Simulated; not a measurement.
# C on Ni(111): the work function

The potential energy of an electron, averaged over planes parallel to the surface, for a clean slab of Ni(111) and one with C on its upper face (PBE). Zero is each slab's Fermi level.

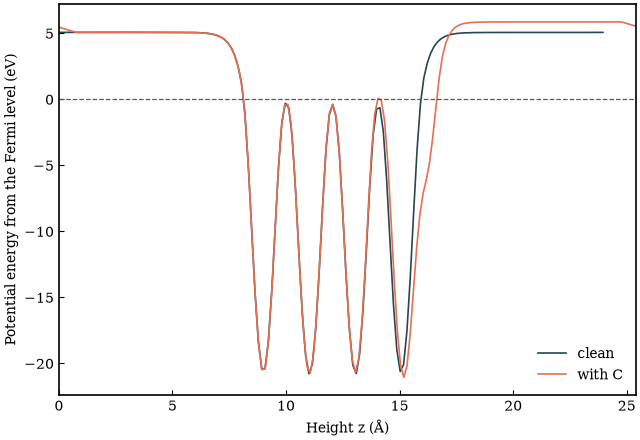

There is one C atom to 10.7 Å² of surface. C raises the work function of the covered face from 5.07 to 5.87 eV; the bare lower face of the same slab stays at 5.08 eV. A rise means that the layer carries a dipole with its negative end outwards, of 0.05 e Å for each adsorbate. The slopes at the cell's edges are the counter-step of the dipole correction.

Unless a measurement is named, the values are calculated.

What the underlying runs cost (PBE, spin-polarised, cutoff 420 eV), all on 4 threads of Arm Neoverse V1, shared host:

| run | formula | atoms | k-mesh | wall time |
| --- | --- | --- | --- | --- |
| relaxation of atoms | Ni | 4 | 12×12×1 | 31 s |
| relaxation of atoms and DOS | Ni8C | 18 | 6×6×1 | 17 min |
